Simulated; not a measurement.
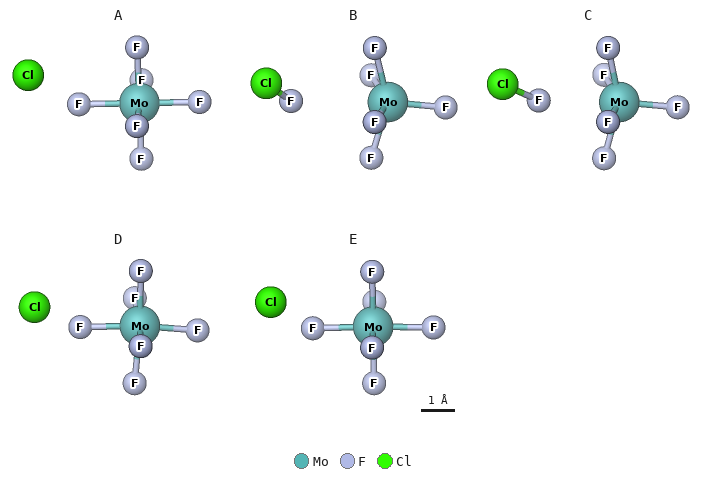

5 geometries from one relaxation of MoClF6 (multiplicity 2), in shuffled order. Style: ball-and-stick. Shown at a tilt.

The run was meant to prepare an end point of a later path (reaction) calculation, from a guessed geometry; whether the relaxed structure still is that end point isn't judged here.

Computed with an electronic-structure code, UKS PBE/def2-SVP. Set-up: collinear spin; force threshold 0.03 eV/Å; at most 50 steps.

**Order the frames from highest to lowest energy.**

B, C, D, E, A. They are steps 0, 2, 5, 7, 13, at +1.962 eV, +1.638 eV, +0.455 eV, +0.068 eV relative to the last. An F atom moves most after the best rigid fit: 0.75 Å. By element the largest moves are F 0.75 Å, Cl 0.65 Å, Mo 0.42 Å. Some distances before and after: Cl–F 1.595 → 2.779 Å, F–Mo 2.963 → 1.853 Å, F–Mo 1.814 → 1.841 Å, F–Mo 1.865 → 1.840 Å. New bonds form, among them: F–Mo (2.96 → 1.85 Å). Bonds break, among them: Cl–F (1.59 → 2.78 Å). Among the angles between lasting bonds that change: F–Mo–F 150.8° → 179.6°, F–Mo–F 112.3° → 90.3°, F–Mo–F 82.2° → 90.2°. The energy falls by 1.962 eV in 12 accepted moves (13 points after the start). The largest force component goes from 2.1 to 0.0052 eV/Å. The line search rejected the trial step at point 12 of the run, counted from 0. The forces were under the threshold at step 10 (counted from 0), but the run went on from there.

Limits of the set-up: the start holds two separate molecules, 3.0 Å apart at their closest, whose relative position is a soft coordinate and is computed without a dispersion correction.

Cost: the PBE/def2-SVP relaxation behind this (8 atoms in its input) took 1.9 min of wall time on 4 threads of Arm Neoverse V1, with a peak memory of 0.41 GiB. Launch command: `dft run input.yaml --threads 4 --pin off --max-ram 5120MiB --backend cpu --events-out ev --progress --plain --runs-dir out`. The host was shared, and the program was a development build.
